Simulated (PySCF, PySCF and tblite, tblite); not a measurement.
**C3H2Cl3F: telling isomers apart by computed NMR**

Aim: see whether computed shieldings tell isomers of C3H2Cl3F apart.

Computed with tblite 0.8.0 (tight binding) and PySCF 2.14.0 (DFT, with response routines of our own); each step states its level. Atoms count from 0 throughout.

## (1) The starting structure

9 atoms, charge 0, multiplicity 1; geometry from: MMFF94s geometry. This is the first candidate.

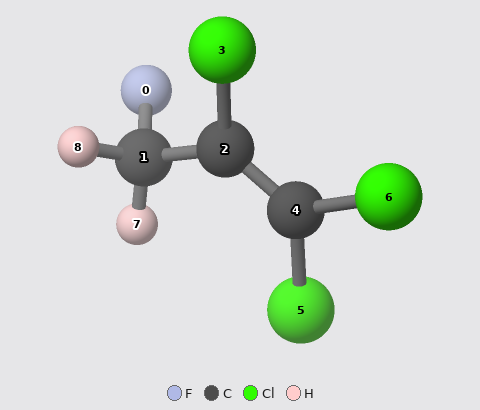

The starting geometry (fluorine light blue, carbon dark grey, chlorine green, hydrogen pink), atoms numbered.

## (2) GFN2-xTB relaxation, isomer A, conformer 1

The job: settings as JSON, then the geometry in Å.

```
{"job": {"xc": "GFN2-xTB", "basis": "xTB", "kind": "relax"}, "charge": 0, "multiplicity": 1}
F      2.044000    -0.253000    -0.654700
C      1.113200     0.407200     0.103900
C     -0.128500    -0.410500     0.239500
Cl     0.082200    -1.834000     1.198600
C     -1.329500    -0.101900    -0.299800
Cl    -1.571300     1.322700    -1.273200
Cl    -2.740800    -1.085100    -0.106500
H      0.971500     1.390900    -0.331900
H      1.572800     0.569700     1.099000
```

Command:

```
> OMP_NUM_THREADS=1 python ens_run.py task.json out
```

One launch serves the whole session.

The program printed:

```text
step      E/eV     max force
  0    -701.97918    0.937
  1    -702.00086    0.440
  2    -702.01179    0.272
  3    -702.01959    0.218
  4    -702.02249    0.167
  5    -702.02466    0.123
  6    -702.02567    0.093
  7    -702.02657    0.081
  8    -702.02735    0.082
  9    -702.02801    0.070
 10    -702.02842    0.043
 11    -702.02866    0.044
 12    -702.02882    0.039
 13    -702.02882    0.039
 14    -702.02887    0.030
 15    -702.02898    0.025
 16    -702.02903    0.025
 17    -702.02912    0.028
 18    -702.02920    0.026
 19    -702.02928    0.031
 20    -702.02938    0.041
 21    -702.02949    0.038
 22    -702.02959    0.025
 23    -702.02967    0.029
 24    -702.02976    0.029
 25    -702.02988    0.041
 26    -702.03001    0.042
 27    -702.03012    0.041
 28    -702.03022    0.045
 29    -702.03033    0.044
 30    -702.03050    0.056
 31    -702.03081    0.074
 32    -702.03145    0.086
 33    -702.03250    0.163
 34    -702.03358    0.094
 35    -702.03454    0.136
 36    -702.03525    0.117
 37    -702.03604    0.101
 38    -702.03697    0.123
 39    -702.03743    0.093
 40    -702.03786    0.090
 41    -702.03865    0.091
 42    -702.03950    0.091
 43    -702.04066    0.081
 44    -702.04142    0.083
 45    -702.04141    0.149
 46    -702.04223    0.079
 47    -702.04257    0.059
 48    -702.04338    0.070
 49    -702.04395    0.070
 50    -702.04453    0.073
 51    -702.04508    0.054
 52    -702.04538    0.100
 53    -702.04599    0.042
 54    -702.04628    0.032
 55    -702.04662    0.028
 56    -702.04665    0.019
 57    -702.04668    0.011
 58    -702.04669    0.010
 59    -702.04670    0.010
 60    -702.04671    0.007
 61    -702.04671    0.005
 62    -702.04672    0.006
 63    -702.04672    0.005
 64    -702.04672    0.004
 65    -702.04672    0.004
```

Relaxing gained 0.068 eV and moved the atoms by 0.39 Å on average (rms).

## (3) Shieldings, isomer A, conformer 1: KT3/pcSseg-1 in chloroform

The job: settings as JSON, then the geometry in Å.

```
{"job": {"xc": "KT3", "basis": "pcSseg-1", "solvent": "chloroform", "kind": "nmr", "pop": true}, "charge": 0, "multiplicity": 1}
F      1.685866     0.139481    -1.059990
C      1.116085     0.416750     0.157371
C     -0.147338    -0.375716     0.345820
Cl    -0.102659    -1.626232     1.525870
C     -1.260107    -0.169278    -0.367094
Cl    -1.355500     1.069454    -1.546965
Cl    -2.684894    -1.097127    -0.169779
H      0.910220     1.493089     0.167354
H      1.851888     0.155573     0.922233
```

The program printed:

```text
coarse grid: 10456 points
cycle   1  E = -1608.0053384414  dE =  9.481e-01  |g| = 6.849e-01  |ddm| = 3.186e+00
cycle   2  E = -1607.8137604555  dE =  1.916e-01  |g| = 1.231e+00  |ddm| = 1.704e+00
cycle   3  E = -1608.0736702462  dE = -2.599e-01  |g| = 1.621e-01  |ddm| = 1.290e+00
cycle   4  E = -1608.0786538786  dE = -4.984e-03  |g| = 8.267e-02  |ddm| = 2.473e-01
cycle   5  E = -1608.0802328122  dE = -1.579e-03  |g| = 2.618e-02  |ddm| = 9.475e-02
cycle   6  E = -1608.0803626912  dE = -1.299e-04  |g| = 1.069e-02  |ddm| = 3.220e-02
cycle   7  E = -1608.0803913320  dE = -2.864e-05  |g| = 2.066e-03  |ddm| = 1.395e-02
cycle   8  E = -1608.0803923031  dE = -9.711e-07  |g| = 4.733e-04  |ddm| = 2.165e-03
final grid: 91216 points
cycle   9  E = -1608.1416621232  dE = -2.074e-04  |g| = 3.713e-02  |ddm| = 7.528e-02
cycle  10  E = -1608.1412748534  dE =  3.873e-04  |g| = 5.458e-02  |ddm| = 7.388e-02
cycle  11  E = -1608.1418082332  dE = -5.334e-04  |g| = 1.146e-02  |ddm| = 6.083e-02
cycle  12  E = -1608.1418387568  dE = -3.052e-05  |g| = 2.166e-03  |ddm| = 1.614e-02
cycle  13  E = -1608.1418397334  dE = -9.765e-07  |g| = 5.972e-04  |ddm| = 2.895e-03
cycle  14  E = -1608.1418398109  dE = -7.750e-08  |g| = 1.373e-04  |ddm| = 6.573e-04
cycle  15  E = -1608.1418398153  dE = -4.394e-09  |g| = 5.130e-05  |ddm| = 1.720e-04
cycle  16  E = -1608.1418398159  dE = -6.448e-10  |g| = 6.726e-06  |ddm| = 4.684e-05
converged SCF energy = -1608.1418398159

GIAO shielding tensors (ppm)
atom      isotropic    diamagn.    paramagn.     s11        s22        s33       span
  0 F      389.917     472.627     -82.711    327.137    390.074    452.539    125.402
  1 C       98.435     238.160    -139.725     72.008     87.812    135.485     63.476
  2 C       55.128     254.898    -199.770    -24.177     85.566    103.994    128.171
  3 Cl     651.269    1148.151    -496.881    502.194    559.002    892.612    390.418
  4 C       49.438     250.630    -201.192    -15.560     69.585     94.288    109.848
  5 Cl     606.219    1148.012    -541.793    418.675    502.461    897.521    478.846
  6 Cl     594.076    1146.939    -552.863    420.103    480.721    881.402    461.299
  7 H       25.938      27.008      -1.071     23.191     25.785     28.837      5.646
  8 H       26.406      26.583      -0.178     21.688     28.139     29.390      7.702
```

Run time: 10 s. Hardware: 1 thread of Arm Neoverse V2, shared host.

In short: HOMO -6.32 eV, LUMO -2.00 eV; dipole 1.69 D.

## (4) Single-point energy, isomer A, conformer 1: B3LYP/def2-SVP in chloroform

Changed since step 3:

```diff
@@ -1,2 +1,2 @@
-{"job": {"xc": "KT3", "basis": "pcSseg-1", "solvent": "chloroform", "kind": "nmr", "pop": true}, "charge": 0, "multiplicity": 1}
+{"job": {"xc": "B3LYP", "basis": "def2-SVP", "solvent": "chloroform", "kind": "sp"}, "charge": 0, "multiplicity": 1}
 F      1.685866     0.139481    -1.059990
```

The program printed:

```text
coarse grid: 10456 points
cycle   1  E = -1595.1227362728  dE =  9.620e-01  |g| = 5.770e-01  |ddm| = 3.617e+00
cycle   2  E = -1595.0175971010  dE =  1.051e-01  |g| = 9.319e-01  |ddm| = 1.723e+00
cycle   3  E = -1595.1871816431  dE = -1.696e-01  |g| = 6.972e-02  |ddm| = 1.126e+00
cycle   4  E = -1595.1878604396  dE = -6.788e-04  |g| = 4.922e-02  |ddm| = 1.118e-01
cycle   5  E = -1595.1884024176  dE = -5.420e-04  |g| = 9.364e-03  |ddm| = 5.240e-02
cycle   6  E = -1595.1884190816  dE = -1.666e-05  |g| = 4.522e-03  |ddm| = 1.328e-02
cycle   7  E = -1595.1884241340  dE = -5.052e-06  |g| = 4.726e-04  |ddm| = 5.384e-03
final grid: 91216 points
cycle   8  E = -1595.3609694232  dE = -1.604e-05  |g| = 5.899e-03  |ddm| = 2.062e-02
cycle   9  E = -1595.3609584038  dE =  1.102e-05  |g| = 9.159e-03  |ddm| = 1.568e-02
cycle  10  E = -1595.3609768961  dE = -1.849e-05  |g| = 6.202e-04  |ddm| = 1.052e-02
cycle  11  E = -1595.3609769890  dE = -9.295e-08  |g| = 1.572e-04  |ddm| = 9.709e-04
cycle  12  E = -1595.3609769943  dE = -5.289e-09  |g| = 5.036e-05  |ddm| = 1.881e-04
cycle  13  E = -1595.3609769948  dE = -4.770e-10  |g| = 1.356e-05  |ddm| = 5.703e-05
converged SCF energy = -1595.3609769948
```

Wall time 4.1 s (1 thread of Arm Neoverse V2, shared host).

Key values: HOMO -6.93 eV, LUMO -1.03 eV; dipole 1.63 D.

## (5) The ensemble, isomer A: properties at KT3/pcSseg-1 in chloroform

The job: settings as JSON, then the geometry in Å.

```
{"job": {"study": "conf", "smiles": "FCC(Cl)=C(Cl)Cl", "search": {"seed": 8120, "n_embed": 60, "ff_keep": 14, "window": 2.5, "nmax": 4, "temps": [250, 298.15, 350], "t_ref": 298.15, "order": 0.002}, "level": {"nmr": {"xc": "KT3", "basis": "pcSseg-1", "solvent": "chloroform"}, "sp": {"xc": "B3LYP", "basis": "def2-SVP", "solvent": "chloroform"}}, "kind": "conf"}, "charge": 0, "multiplicity": 1}
F      1.685866     0.139481    -1.059990
C      1.116085     0.416750     0.157371
C     -0.147338    -0.375716     0.345820
Cl    -0.102659    -1.626232     1.525870
C     -1.260107    -0.169278    -0.367094
Cl    -1.355500     1.069454    -1.546965
Cl    -2.684894    -1.097127    -0.169779
H      0.910220     1.493089     0.167354
H      1.851888     0.155573     0.922233
```

The program printed:

```text
conformer  sym    E(xTB)   E(DFT)   G(298.15 K)  weight  dipole/D
    1     C1      0.000    0.000    0.000   1.0000    1.628

mean shielding (ppm) by class
class atoms           250 K   298.15 K      350 K
  0 F  0            389.917    389.917    389.917
  1 C  1             98.435     98.435     98.435
  2 C  2             55.128     55.128     55.128
  3 Cl 3            651.269    651.269    651.269
  4 C  4             49.438     49.438     49.438
  5 Cl 5            606.219    606.219    606.219
  6 Cl 6            594.076    594.076    594.076
  7 H  7,8           26.172     26.172     26.172
```

The search (ETKDG and KDG, MMFF94s, GFN2-xTB) embedded 60 structures, kept 2 distinct ones after the force field and 1 after xTB; 1 was carried on (window 2.5 kcal/mol at the search's own energies). Energies: B3LYP/def2-SVP in chloroform with D3(BJ).

The conformers at 298 K:

```csv
no.,group,mirror pair,ΔE xTB,ΔE DFT,ΔG,weight (%),μ (D),F0–C1–C2–Cl3 (°),"A, B, C (GHz)"
1,C1,yes,0.00,0.00,0.00,100.0,1.63,110,"1.49, 1.41, 0.76"
```

Energies in kcal/mol. ΔG holds xTB vibrations and rotation, symmetry numbers and mirror pairs.

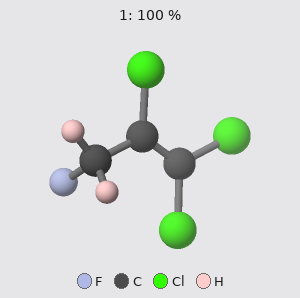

The one conformer.

Shifts against references run at the same level (1H TMS 31.75, 13C TMS 185.3 ppm of shielding), by class of atoms, at 298 K:

```csv
atoms,environment,average
C4,fully substituted alkene carbon,135.9
C2,fully substituted alkene carbon,130.2
C1,allylic sp3 CH2 bonded to F,86.9
"H7, H8",hydrogen on an allylic sp3 CH2 bonded to F,5.57
F0,fluorine on an sp3 carbon,389.9 (σ)
Cl6,chlorine bonded to C,594 (σ)
Cl5,chlorine bonded to C,606 (σ)
Cl3,chlorine bonded to C,651 (σ)
```

## (6) GFN2-xTB relaxation, isomer B, conformer 1

The job: settings as JSON, then the geometry in Å.

```
{"job": {"xc": "GFN2-xTB", "basis": "xTB", "kind": "relax"}, "charge": 0, "multiplicity": 1}
C      1.459800    -0.085600    -0.277600
C      0.266800     0.439100     0.096400
Cl     0.265300     2.072700     0.693500
C     -1.050700    -0.296700     0.059700
F     -0.873400    -1.573900    -0.403500
Cl    -2.213800     0.508300    -1.020800
Cl    -1.747400    -0.451800     1.699800
H      1.531200    -1.095800    -0.645300
H      2.375700     0.489700    -0.227300
```

The program printed:

```text
step      E/eV     max force
  0    -701.72941    1.789
  1    -701.76084    1.291
  2    -701.78096    0.449
  3    -701.79288    0.329
  4    -701.80045    0.268
  5    -701.80677    0.231
  6    -701.81165    0.219
  7    -701.81446    0.137
  8    -701.81602    0.119
  9    -701.81716    0.099
 10    -701.81806    0.073
 11    -701.81864    0.061
 12    -701.81897    0.043
 13    -701.81916    0.029
 14    -701.81916    0.029
 15    -701.81922    0.022
 16    -701.81931    0.024
 17    -701.81932    0.018
 18    -701.81934    0.014
 19    -701.81935    0.006
 20    -701.81935    0.006
 21    -701.81936    0.006
 22    -701.81936    0.004
```

The energy fell by 0.090 eV, and the atoms moved 0.05 Å (root mean square).

**GFN2-xTB relaxation, isomer B, conformer 2**

The job: settings as JSON, then the geometry in Å.

```
{"job": {"xc": "GFN2-xTB", "basis": "xTB", "kind": "relax"}, "charge": 0, "multiplicity": 1}
C     -1.307900    -0.506000    -0.440700
C     -0.349400     0.380300    -0.147200
Cl    -0.690500     2.064200    -0.397100
C      1.037200     0.108000     0.417000
F      1.374100     1.026900     1.374600
Cl     2.240100     0.178700    -0.895400
Cl     1.164900    -1.499700     1.207500
H     -1.185800    -1.569300    -0.310800
H     -2.269200    -0.177300    -0.833100
```

The program printed:

```text
step      E/eV     max force
  0    -701.69220    0.762
  1    -701.71222    0.450
  2    -701.72913    0.444
  3    -701.73695    0.241
  4    -701.74283    0.199
  5    -701.74650    0.231
  6    -701.75035    0.206
  7    -701.75231    0.127
  8    -701.75375    0.110
  9    -701.75489    0.109
 10    -701.75601    0.116
 11    -701.75691    0.100
 12    -701.75763    0.091
 13    -701.75822    0.084
 14    -701.75869    0.064
 15    -701.75899    0.052
 16    -701.75914    0.031
 17    -701.75914    0.031
 18    -701.75920    0.026
 19    -701.75933    0.023
 20    -701.75936    0.023
 21    -701.75941    0.020
 22    -701.75945    0.014
 23    -701.75947    0.013
 24    -701.75949    0.013
 25    -701.75951    0.015
 26    -701.75952    0.012
 27    -701.75953    0.010
 28    -701.75954    0.011
 29    -701.75956    0.011
 30    -701.75957    0.012
 31    -701.75958    0.013
 32    -701.75960    0.012
 33    -701.75962    0.018
 34    -701.75965    0.020
 35    -701.75968    0.017
 36    -701.75970    0.013
 37    -701.75972    0.013
 38    -701.75974    0.020
 39    -701.75978    0.028
 40    -701.75983    0.031
 41    -701.75988    0.027
 42    -701.75993    0.026
 43    -701.75998    0.030
 44    -701.76002    0.029
 45    -701.76009    0.028
 46    -701.76017    0.026
 47    -701.76024    0.024
 48    -701.76029    0.019
 49    -701.76032    0.024
 50    -701.76035    0.019
 51    -701.76037    0.010
 52    -701.76038    0.009
 53    -701.76039    0.008
 54    -701.76040    0.009
 55    -701.76040    0.006
 56    -701.76041    0.004
 57    -701.76041    0.003
```

The energy fell by 0.068 eV, and the atoms moved 0.09 Å (root mean square).

## (7) Shieldings, isomer B, conformer 1: KT3/pcSseg-1 in chloroform

The job: settings as JSON, then the geometry in Å.

```
{"job": {"xc": "KT3", "basis": "pcSseg-1", "solvent": "chloroform", "kind": "nmr", "pop": false}, "charge": 0, "multiplicity": 1}
C      1.448981    -0.095258    -0.280412
C      0.297932     0.433453     0.099937
Cl     0.150855     2.038741     0.692931
C     -1.011663    -0.297565     0.062123
F     -0.855974    -1.553335    -0.406797
Cl    -2.167068     0.536100    -1.012908
Cl    -1.710266    -0.419942     1.699986
H      1.498401    -1.105259    -0.646606
H      2.362365     0.469059    -0.233433
```

The program printed:

```text
coarse grid: 10456 points
cycle   1  E = -1607.9521300613  dE =  9.571e-01  |g| = 8.463e-01  |ddm| = 3.064e+00
cycle   2  E = -1607.4534976921  dE =  4.986e-01  |g| = 1.810e+00  |ddm| = 1.989e+00
cycle   3  E = -1608.0762424821  dE = -6.227e-01  |g| = 2.029e-01  |ddm| = 1.547e+00
cycle   4  E = -1608.0842710429  dE = -8.029e-03  |g| = 9.460e-02  |ddm| = 3.050e-01
cycle   5  E = -1608.0863150851  dE = -2.044e-03  |g| = 3.841e-02  |ddm| = 1.060e-01
cycle   6  E = -1608.0866357216  dE = -3.206e-04  |g| = 5.859e-03  |ddm| = 3.137e-02
cycle   7  E = -1608.0866439906  dE = -8.269e-06  |g| = 2.017e-03  |ddm| = 8.515e-03
final grid: 91216 points
cycle   8  E = -1608.1473457668  dE = -2.148e-04  |g| = 3.599e-02  |ddm| = 6.712e-02
cycle   9  E = -1608.1470308444  dE =  3.149e-04  |g| = 5.215e-02  |ddm| = 6.277e-02
cycle  10  E = -1608.1474649475  dE = -4.341e-04  |g| = 1.306e-02  |ddm| = 4.847e-02
cycle  11  E = -1608.1474976758  dE = -3.273e-05  |g| = 4.144e-03  |ddm| = 1.507e-02
cycle  12  E = -1608.1475021955  dE = -4.520e-06  |g| = 7.402e-04  |ddm| = 4.178e-03
cycle  13  E = -1608.1475023310  dE = -1.355e-07  |g| = 1.065e-04  |ddm| = 7.558e-04
cycle  14  E = -1608.1475023335  dE = -2.460e-09  |g| = 4.010e-05  |ddm| = 1.429e-04
cycle  15  E = -1608.1475023338  dE = -3.533e-10  |g| = 1.000e-05  |ddm| = 4.461e-05
converged SCF energy = -1608.1475023338

GIAO shielding tensors (ppm)
atom      isotropic    diamagn.    paramagn.     s11        s22        s33       span
  0 C       73.155     249.351    -176.197    -14.851     72.608    161.707    176.558
  1 C       44.332     257.901    -213.569    -48.956     84.060     97.893    146.849
  2 Cl     697.211    1147.624    -450.413    504.117    615.099    972.416    468.299
  3 C       51.073     237.220    -186.147     33.177     49.512     70.532     37.355
  4 F      221.697     474.260    -252.563    149.363    241.321    274.406    125.042
  5 Cl     497.581    1146.746    -649.166    189.841    337.855    965.046    775.205
  6 Cl     497.467    1146.751    -649.284    189.857    337.705    964.839    774.982
  7 H       25.660      29.552      -3.892     22.639     23.400     30.942      8.304
  8 H       25.966      28.181      -2.215     23.361     23.766     30.769      7.408
```

Run time: 8.8 s. Hardware: 1 thread of Arm Neoverse V2, shared host.

This run: HOMO -6.94 eV, LUMO -2.15 eV; dipole 2.36 D.

## (8) Single-point energy, isomer B, conformer 1: B3LYP/def2-SVP in chloroform

Changed since step 7:

```diff
@@ -1,2 +1,2 @@
-{"job": {"xc": "KT3", "basis": "pcSseg-1", "solvent": "chloroform", "kind": "nmr", "pop": false}, "charge": 0, "multiplicity": 1}
+{"job": {"xc": "B3LYP", "basis": "def2-SVP", "solvent": "chloroform", "kind": "sp"}, "charge": 0, "multiplicity": 1}
 C      1.448981    -0.095258    -0.280412
```

The program printed:

```text
coarse grid: 10456 points
cycle   1  E = -1595.0599534726  dE =  9.784e-01  |g| = 7.808e-01  |ddm| = 3.456e+00
cycle   2  E = -1594.7181997883  dE =  3.418e-01  |g| = 1.515e+00  |ddm| = 2.021e+00
cycle   3  E = -1595.1930932699  dE = -4.749e-01  |g| = 7.918e-02  |ddm| = 1.385e+00
cycle   4  E = -1595.1938752501  dE = -7.820e-04  |g| = 5.679e-02  |ddm| = 1.369e-01
cycle   5  E = -1595.1946327714  dE = -7.575e-04  |g| = 1.444e-02  |ddm| = 6.106e-02
cycle   6  E = -1595.1946801590  dE = -4.739e-05  |g| = 2.311e-03  |ddm| = 1.528e-02
cycle   7  E = -1595.1946815059  dE = -1.347e-06  |g| = 6.376e-04  |ddm| = 3.273e-03
final grid: 91216 points
cycle   8  E = -1595.3666352420  dE = -1.628e-05  |g| = 5.222e-03  |ddm| = 2.100e-02
cycle   9  E = -1595.3666285573  dE =  6.685e-06  |g| = 7.394e-03  |ddm| = 1.298e-02
cycle  10  E = -1595.3666417257  dE = -1.317e-05  |g| = 7.727e-04  |ddm| = 8.059e-03
cycle  11  E = -1595.3666418510  dE = -1.254e-07  |g| = 2.274e-04  |ddm| = 9.628e-04
cycle  12  E = -1595.3666418640  dE = -1.292e-08  |g| = 6.203e-05  |ddm| = 2.645e-04
cycle  13  E = -1595.3666418648  dE = -8.054e-10  |g| = 2.263e-05  |ddm| = 6.931e-05
converged SCF energy = -1595.3666418648
```

It took 4.1 s on 1 thread of Arm Neoverse V2, shared host.

Key values: HOMO -7.61 eV, LUMO -1.12 eV; dipole 2.07 D.

## (9) Shieldings, isomer B, conformer 2: KT3/pcSseg-1 in chloroform

The job: settings as JSON, then the geometry in Å.

```
{"job": {"xc": "KT3", "basis": "pcSseg-1", "solvent": "chloroform", "kind": "nmr", "pop": false}, "charge": 0, "multiplicity": 1}
C     -1.300942    -0.508131    -0.406781
C     -0.368751     0.390420    -0.141409
Cl    -0.579869     2.069644    -0.473465
C      0.995485     0.100986     0.418194
F      1.323946     0.971182     1.393988
Cl     2.212215     0.276304    -0.887611
Cl     1.122090    -1.528616     1.105155
H     -1.149154    -1.551391    -0.197198
H     -2.241458    -0.214406    -0.836052
```

The program printed:

```text
coarse grid: 10456 points
cycle   1  E = -1607.9492297393  dE =  9.587e-01  |g| = 8.507e-01  |ddm| = 3.073e+00
cycle   2  E = -1607.4584874661  dE =  4.907e-01  |g| = 1.800e+00  |ddm| = 1.970e+00
cycle   3  E = -1608.0746730975  dE = -6.162e-01  |g| = 2.005e-01  |ddm| = 1.521e+00
cycle   4  E = -1608.0824929501  dE = -7.820e-03  |g| = 9.533e-02  |ddm| = 2.959e-01
cycle   5  E = -1608.0845542286  dE = -2.061e-03  |g| = 3.927e-02  |ddm| = 1.096e-01
cycle   6  E = -1608.0848738028  dE = -3.196e-04  |g| = 7.089e-03  |ddm| = 3.253e-02
cycle   7  E = -1608.0848864654  dE = -1.266e-05  |g| = 2.012e-03  |ddm| = 9.676e-03
cycle   8  E = -1608.0848875755  dE = -1.110e-06  |g| = 3.350e-04  |ddm| = 2.458e-03
final grid: 91216 points
cycle   9  E = -1608.1452565054  dE = -1.961e-04  |g| = 3.793e-02  |ddm| = 7.206e-02
cycle  10  E = -1608.1448928808  dE =  3.636e-04  |g| = 5.548e-02  |ddm| = 7.005e-02
cycle  11  E = -1608.1454095487  dE = -5.167e-04  |g| = 1.214e-02  |ddm| = 5.230e-02
cycle  12  E = -1608.1454371108  dE = -2.756e-05  |g| = 3.440e-03  |ddm| = 1.319e-02
cycle  13  E = -1608.1454402240  dE = -3.113e-06  |g| = 8.713e-04  |ddm| = 3.825e-03
cycle  14  E = -1608.1454404140  dE = -1.900e-07  |g| = 1.105e-04  |ddm| = 8.047e-04
cycle  15  E = -1608.1454404168  dE = -2.759e-09  |g| = 3.471e-05  |ddm| = 1.362e-04
cycle  16  E = -1608.1454404171  dE = -2.960e-10  |g| = 8.054e-06  |ddm| = 3.951e-05
converged SCF energy = -1608.1454404171

GIAO shielding tensors (ppm)
atom      isotropic    diamagn.    paramagn.     s11        s22        s33       span
  0 C       68.563     250.349    -181.787    -20.707     71.496    154.899    175.606
  1 C       44.757     256.401    -211.644    -44.457     80.290     98.436    142.893
  2 Cl     706.966    1147.697    -440.731    492.312    661.757    966.830    474.518
  3 C       52.876     239.694    -186.818     36.512     53.818     68.298     31.786
  4 F      213.072     471.642    -258.570    137.183    237.142    264.890    127.707
  5 Cl     481.167    1146.951    -665.784    166.375    315.064    962.061    795.686
  6 Cl     537.272    1147.870    -610.598    237.279    401.212    973.326    736.046
  7 H       25.156      29.225      -4.069     22.003     23.058     30.407      8.404
  8 H       25.885      28.062      -2.177     23.388     23.783     30.483      7.095
```

Wall time 8.8 s (1 thread of Arm Neoverse V2, shared host).

This run: HOMO -6.92 eV, LUMO -2.23 eV; dipole 2.61 D.

[end of part 1 of 4]
